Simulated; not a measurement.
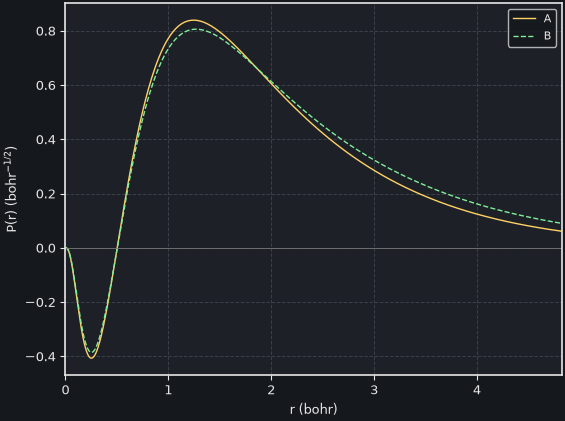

The neutral technetium atom was computed in two configurations: [Kr] 4d4 5s2 5p1; [Kr] 4d5 5s2. Level of theory: scalar-relativistic Kohn-Sham, PBE, spin-unpolarised, spherical densities, finite nucleus. Computed with the in-house radial solver.

The plot shows P(r) = r R(r) of the 4d orbital in both runs (large components where relativistic).

Which curve belongs to which run?

A is [Kr] 4d4 5s2 5p1 (⟨r⟩ = 1.62 bohr, eigenvalue −10.5 eV); B is [Kr] 4d5 5s2 (⟨r⟩ = 1.72 bohr, eigenvalue −6.66 eV). The orbital is smaller where the other electrons screen the nucleus less.

Two timed runs behind this needed 0.09 s of wall time each, on one thread (processor not recorded).
